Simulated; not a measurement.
**Single-point calculation, with input and output: Mn$_{3}$H**

Mn$_{3}$H (Pm-3m, 4 atoms in the cell), computed with DFT, PBE, plane waves, norm-conserving potentials, spin-polarised.

The structure was made by swapping elements on the sites of another compound; it need not be a known phase.

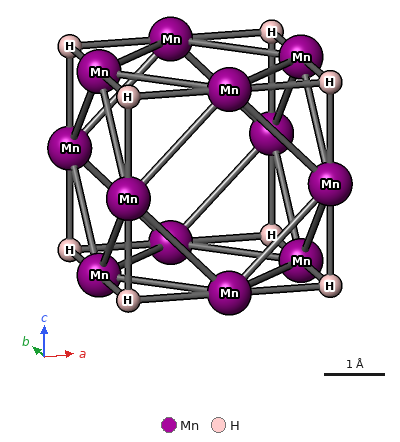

The structure (ball-and-stick view of the cell of the calculation, seen slightly off an axis). Near neighbours in the crystal (not all of them lie inside the picture): Mn has 2 H at 1.78 Å and 8 Mn at 2.52 Å; H has 6 Mn at 1.78 Å.

The input:
```yaml
crystal:
  lattice:
    - [3.5629649474, 0.0, 0.0]
    - [0.0, 3.5629649474, 0.0]
    - [0.0, 0.0, 3.5629649474]
  atoms:
    - { symbol: Mn, position: [0.5, 0.0, 0.0], spin: 1.66 }
    - { symbol: Mn, position: [0.0, 0.5, 0.0], spin: 1.66 }
    - { symbol: Mn, position: [0.0, 0.0, 0.5], spin: 1.66 }
    - { symbol: H, position: [0.0, 0.0, 0.0] }
kpoints:
  mp_grid: { grid: [14, 14, 14] }
hamiltonian:
  xc: pbe
  pseudopotentials: { kind: nc }
scf:
  occupations: { method: gaussian, width: 0.1 }
output:
  forces: true
  eigenvalues: true
  stress: true
magnetization:
  spin_polarized: true
```

Launch command:
```bash
dft run input.yaml --threads 1 --pin off --max-ram 2560MiB --backend cpu --events-out ev --progress --plain --runs-dir out
```

Output:
```
Engine: dft, x86_64-unknown-linux-gnu
Pseudopotentials: kind: nc
Pseudopotential: Mn, nc, valence charge 15, recommended cutoff 1306.14654 eV (normal), Mn.nc.paw
Pseudopotential: H, nc, valence charge 1, recommended cutoff 979.609905 eV (normal), H.nc.paw
Functional definition: PBE
  parameter kappa = 0.804
  parameter beta = 0.06672455060314922
  exchange = pbe_x(kappa = kappa, mu = beta*pi^2/3)
  correlation = pbe_c(beta = beta)
Crystal: 4 atoms, lattice volume = 45.231 Å³
Basis set: ecut = 1306.14654 eV, 4945 PW (Γ), exchange–correlation on 90×90×90 points (8 copies of the dense FFT grid, shifted against one another)
Bands: 31, of which v1, the nominal top of the filled ones, is band 23 counted from 1 (22 counted from 0)
Symmetry: 48 space group operations
Space group: Pm-3m (ITA 221), of the structure as read, at distance tolerance 3.6e-5 Å
Magnetic group: BNS 221.92 (UNI 1594), of the structure as read, at distance tolerance 3.6e-5 Å
k-points: 120 of 2744
Non-local potential: Mn, projectors of the file, l = 0: 2, l = 1: 2, l = 2: 2
Non-local potential: H, projectors of the file, l = 0: 2, l = 1: 1
Initial density: superposition of atomic densities (chi_scale 0.1, normalization cell, long waves kept (reshape's long-wave potential 0.00 eV rms))
Starting moments: Σ|m| = 4.98 μB on 3 of 4 sites
Initial wavefunctions: pseudopotential atomic-orbital guess
Functional: x = pbe(κ = 0.804, μ = 0.2195149727645171), c = pbe(β = 0.06672455060314922)
SCF iter   1: F=—  HF=-9199.221790 eV  |F-HF|=—  |Δ(HF+E_count)|=         —  Δρ=6.85e-2 (↑6.85e-2 ↓6.30e-2)  dr2=1.53e0  dr2_m=1.35e0  M=3.894 μB ∫|m|=3.914 μB  β_m=0.30  ethr=3.10e-3  ⟨swp⟩=6.1  Hψ=28327  notcnv=0
preconditioner: auto → Kerker (q_TF=auto, 2.736 Å⁻¹)  [metal: Δε(μ)=0.002 eV  Ē_g=4.616 eV  σ=0.100 eV  W_gap=0.01  n_scr=18 (ndim 8)  ℏωp=25.9 eV  f_vac=0.000  D(μ)=8.30/eV (n_scr^D=146)]
spin=Collinear: Kerker preconditioning applied to the charge; magnetization (m = ρ↑ − ρ↓) channel mixes plain (no charge-response kernel on spin).
SCF iter   2: F=—  HF=-9199.116303 eV  |F-HF|=—  |Δ(HF+E_count)|=   1.05e-1  Δρ=4.89e-2 (↑4.28e-2 ↓4.89e-2)  dr2=7.94e-1  dr2_m=7.00e-1  M=3.948 μB ∫|m|=3.977 μB  β_m=0.30  ethr=3.10e-3  ⟨swp⟩=1.6  Hψ=10034  notcnv=0  defer=30
spin-set hold released at iteration 2 (site moments show no strong build): the magnetisation degrees of freedom join the quasi-Newton model from the next iteration; the mixer history was kept
SCF iter   3: F=—  HF=-9198.996378 eV  |F-HF|=—  |Δ(HF+E_count)|=   1.20e-1  Δρ=3.58e-2 (↑2.85e-2 ↓3.58e-2)  dr2=2.30e-1  dr2_m=3.75e-1  M=4.094 μB ∫|m|=4.131 μB  β_m=0.27  ethr=1.73e-3  ⟨swp⟩=2.0  Hψ=11424  notcnv=0  defer=254
SCF iter   4: F=—  HF=-9199.033396 eV  |F-HF|=—  |Δ(HF+E_count)|=   3.70e-2  Δρ=2.19e-2 (↑2.19e-2 ↓1.97e-2)  dr2=1.05e-1  dr2_m=1.43e-1  M=4.144 μB ∫|m|=4.196 μB  β_m=0.53  ethr=4.99e-4  ⟨swp⟩=1.9  Hψ=10861  notcnv=0  defer=281
SCF iter   5: F=—  HF=-9199.079218 eV  |F-HF|=—  |Δ(HF+E_count)|=   4.58e-2  Δρ=1.30e-2 (↑1.30e-2 ↓7.72e-3)  dr2=1.16e-2  dr2_m=4.12e-2  M=4.312 μB ∫|m|=4.385 μB  β_m=0.77  ethr=2.29e-4  ⟨swp⟩=3.0  Hψ=14996  notcnv=0  defer=281
SCF iter   6: F=—  HF=-9199.118859 eV  |F-HF|=—  |Δ(HF+E_count)|=   3.96e-2  Δρ=1.15e-2 (↑1.15e-2 ↓7.91e-3)  dr2=3.50e-3  dr2_m=3.67e-2  M=4.969 μB ∫|m|=5.040 μB  β_m=0.88  ethr=2.53e-5  ⟨swp⟩=2.1  Hψ=14605  notcnv=0  defer=278
SCF iter   7: F=—  HF=-9199.141769 eV  |F-HF|=—  |Δ(HF+E_count)|=   2.29e-2  Δρ=8.60e-3 (↑8.60e-3 ↓4.67e-3)  dr2=5.12e-3  dr2_m=1.76e-2  M=5.375 μB ∫|m|=5.445 μB  β_m=0.66  ethr=7.60e-6  ⟨swp⟩=2.4  Hψ=13480  notcnv=0  defer=278
SCF iter   8: F=—  HF=-9199.150925 eV  |F-HF|=—  |Δ(HF+E_count)|=   9.16e-3  Δρ=3.36e-3 (↑3.36e-3 ↓1.48e-3)  dr2=2.99e-3  dr2_m=1.62e-3  M=5.713 μB ∫|m|=5.787 μB  β_m=0.76  ethr=7.60e-6  ⟨swp⟩=2.4  Hψ=14162  notcnv=0  defer=277
SCF iter   9: F=—  HF=-9199.150383 eV  |F-HF|=—  |Δ(HF+E_count)|=   5.42e-4  Δρ=1.23e-3 (↑1.23e-3 ↓1.06e-3)  dr2=5.21e-5  dr2_m=5.17e-4  M=5.659 μB ∫|m|=5.732 μB  β_m=0.88  ethr=6.51e-6  ⟨swp⟩=2.7  Hψ=12639  notcnv=0  defer=277
SCF iter  10: F=—  HF=-9199.149891 eV  |F-HF|=—  |Δ(HF+E_count)|=   4.92e-4  Δρ=2.60e-3 (↑2.60e-3 ↓1.51e-3)  dr2=2.54e-4  dr2_m=1.64e-3  M=5.792 μB ∫|m|=5.869 μB  β_m=0.88  ethr=1.13e-7  ⟨swp⟩=3.6  Hψ=17481  notcnv=0  defer=278
SCF iter  11: F=—  HF=-9199.150561 eV  |F-HF|=—  |Δ(HF+E_count)|=   6.70e-4  Δρ=2.74e-4 (↑2.74e-4 ↓1.90e-4)  dr2=4.28e-6  dr2_m=2.19e-5  M=5.727 μB ∫|m|=5.803 μB  β_m=0.85  ethr=1.13e-7  ⟨swp⟩=2.8  Hψ=14383  notcnv=0  defer=278
SCF iter  12: F=—  HF=-9199.150563 eV  |F-HF|=—  |Δ(HF+E_count)|=   2.27e-6  Δρ=2.52e-4 (↑2.52e-4 ↓1.41e-4)  dr2=1.83e-6  dr2_m=1.50e-5  M=5.710 μB ∫|m|=5.786 μB  β_m=0.93  ethr=9.30e-9  ⟨swp⟩=2.5  Hψ=13443  notcnv=0  defer=277
SCF iter  13: F=—  HF=-9199.150566 eV  |F-HF|=—  |Δ(HF+E_count)|=   2.98e-6  Δρ=1.81e-4 (↑1.81e-4 ↓1.13e-4)  dr2=7.59e-7  dr2_m=8.34e-6  M=5.712 μB ∫|m|=5.788 μB  β_m=0.96  ethr=3.97e-9  ⟨swp⟩=1.6  Hψ=8540  notcnv=0  defer=277
SCF iter  14: F=—  HF=-9199.150569 eV  |F-HF|=—  |Δ(HF+E_count)|=   3.60e-6  Δρ=6.21e-5 (↑6.21e-5 ↓3.48e-5)  dr2=9.48e-8  dr2_m=9.04e-7  M=5.716 μB ∫|m|=5.792 μB  β_m=0.98  ethr=2.17e-10  ⟨swp⟩=7.1  Hψ=37436  notcnv=0
SCF iter  15: F=-9199.150570 eV  HF=-9199.150570 eV  |F-HF|=3.73e-9  |Δ(HF+E_count)|=   4.08e-7  Δρ=8.07e-6 (↑8.07e-6 ↓4.75e-6)  dr2=1.35e-9  dr2_m=1.55e-8  M=5.718 μB ∫|m|=5.793 μB  ethr=2.06e-10  ⟨swp⟩=4.8  Hψ=28606  notcnv=0
SCF 1 converged in 15 iterations: F = -9199.150570 eV  dr2 = 1.35e-9
```

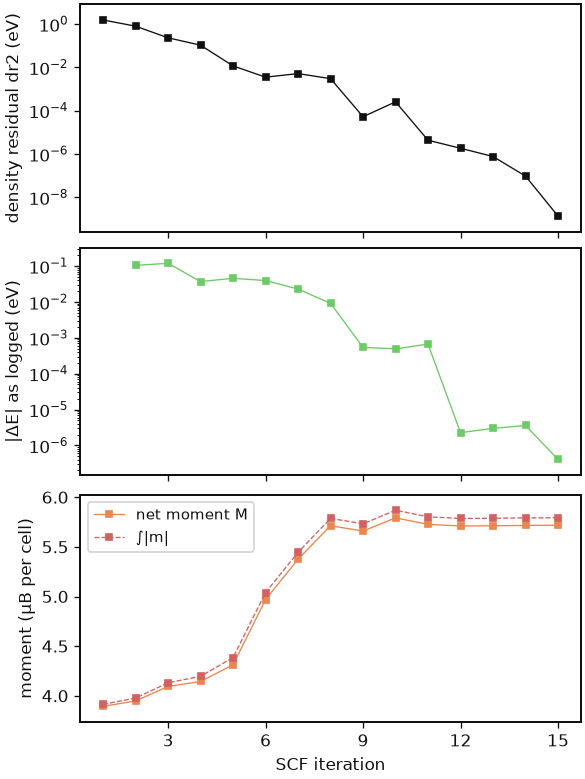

Convergence of the self-consistent field: density residual dr2, size of the energy change and magnetic moment against the SCF iteration. The residual comes down, with one marked jump up, by a factor of about 5, at step 10. The net moment goes from 3.9 to 5.7 μB per cell.

```
SCF converged after 15 iterations
Magnetization: 5.7175 μB (25.8588 up, 20.1412 down)
Absolute magnetization: 5.7932 μB (∫|ρ↑−ρ↓|)
Spin contamination: 0.0543 ħ² per cell (⟨S²⟩ above its minimum at these occupations)
Per-site moments (μB) at R_I (Å): [(1.528649573544845, 0.73486152040125), (1.5286495735448464, 0.73486152040125), (1.528649573544844, 0.73486152040125), (0.02138060389452518, 0.73486152040125)]
Free energy (F): -9199.150570 eV
Harris-Foulkes:  -9199.150570 eV  (|F-HF|=3.73e-9)
Internal energy: -9199.122629 eV  (E = F + TS)
E sigma→0 (E₀):  -9199.136599 eV
Entropy (-TS):   -0.027941 eV (-6.985 meV/atom)
Fermi energy:    13.891863 eV
--- Per-component energies (eV) ---
  E_band       = -737.874758
  E_kinetic    = 3953.158527
  E_local      = -7748.823200  (includes V_loc(G=0)·N_el)
  E_nonlocal   = -585.988836
  E_hartree    = 2511.595817
  E_xc         = -1846.696436
  E_vxc        = -1379.411815  (∫ρ·V_xc dr)
  E_ewald      = -5482.368500
  E_smearing   = -0.027941  (= −TS)
  E_closure    = -0.000000  (closes the sum)
  Σ components = -9199.150570   (vs F -9199.150570, Δ=0.00e0)
--- Forces (eV/Å), atoms counted from 1 ---
  atom   1  Mn     0.00000000    -0.00000000     0.00000000
  atom   2  Mn     0.00000000    -0.00000000     0.00000000
  atom   3  Mn     0.00000000     0.00000000     0.00000000
  atom   4  H     -0.00000000     0.00000000    -0.00000000
  max |Σ_I F_I| component: 2.65e-28 eV/Å
--- Stress (GPa, compression-positive) ---
       -0.096333      -0.000000       0.000000
       -0.000000      -0.096333       0.000000
        0.000000       0.000000      -0.096333
  P = ⅓ Tr σ = -0.0963 GPa (-0.963 kbar)
--- Band table (eV; the first three rows and the last of 240) ---
  k-point 0 ↑: bands = ["-65.7806", "-65.6520", "-65.6520", "-34.7727", "-34.7727", "-34.7727", "-34.4554", "-34.4554", "-34.4554", "-34.3370", "-34.3370", "-34.3370", "3.1995", "8.5141", "10.7117", "10.7117", "10.7117", "11.0676", "11.0676", "13.3541", "13.3541", "13.3541", "13.8804", "13.8804", "15.1365", "15.4328", "15.4328", "15.4328", "17.7390", "17.7390", "17.7390"]
  k-point 1 ↑: bands = ["-65.7792", "-65.6535", "-65.6520", "-34.7697", "-34.7697", "-34.7680", "-34.4563", "-34.4563", "-34.4557", "-34.3430", "-34.3392", "-34.3392", "3.2498", "8.5637", "10.7269", "10.7382", "10.7382", "11.0676", "11.1122", "13.3344", "13.3352", "13.3352", "13.8291", "13.8808", "15.1029", "15.2511", "15.2511", "15.4329", "17.3461", "17.9714", "17.9714"]
  k-point 2 ↑: bands = ["-65.7750", "-65.6576", "-65.6520", "-34.7610", "-34.7610", "-34.7539", "-34.4591", "-34.4591", "-34.4566", "-34.3604", "-34.3453", "-34.3453", "3.3955", "8.7095", "10.7704", "10.8172", "10.8172", "11.0644", "11.2425", "13.2773", "13.2773", "13.2781", "13.6772", "13.8813", "14.8495", "14.8495", "15.0038", "15.4331", "16.4675", "18.5277", "18.5277"]
  k-point 119 ↓: bands = ["-63.9342", "-63.9342", "-63.9342", "-33.2341", "-32.7898", "-32.7898", "-32.7898", "-32.5879", "-32.5879", "-32.3982", "-32.3982", "-32.3982", "7.6801", "10.8545", "10.8545", "10.8545", "11.7426", "13.7677", "13.7677", "13.7677", "15.3389", "15.3389", "15.3389", "16.2008", "16.2008", "16.2008", "16.3171", "16.3171", "16.6283", "16.6283", "16.6283"]
```

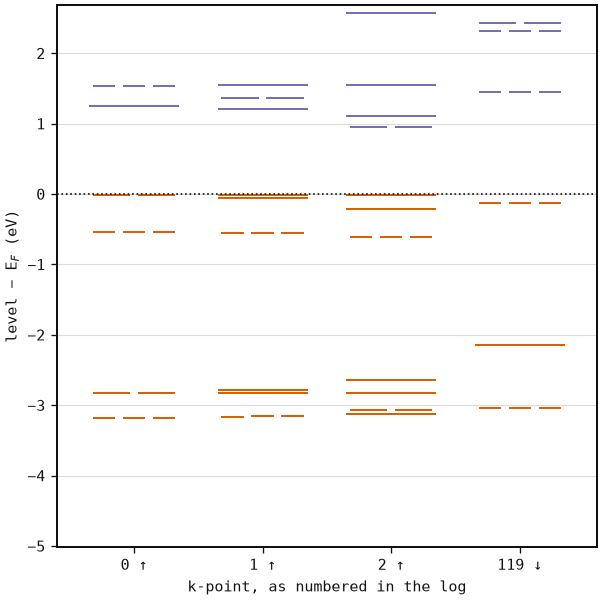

Kohn–Sham levels near the Fermi level (dotted) at the few k-points that the log prints; levels within 0.02 eV of each other stand side by side. The system is metallic on the full mesh.

Key numbers:

| quantity | value |
| --- | --- |
| outcome | converged |
| space group (tolerance 0.01 Å) | Pm-3m (221) |
| electrons treated | 46 |
| free energy | −9199.1506 eV |
| Fermi energy | 13.892 eV |
| gap on the k-point mesh | none (metallic) |
| net moment of the cell | 5.72 μB |
| integrated absolute moment | 5.79 μB |
| pressure | −0.10 GPa |
| largest force (length of the vector) | under 0.001 eV/Å |
| hardware | 1 thread of Intel Xeon @ 2.50GHz (Skylake/Cascade Lake), 192 GiB of memory available, shared host |
| wall time | 2.2 min |
| peak memory | 1.2 GiB |

Notes:

Settings chosen away from the usual ones: hamiltonian.pseudopotentials set to {"kind": "nc"}; basis.ecutwfc removed.
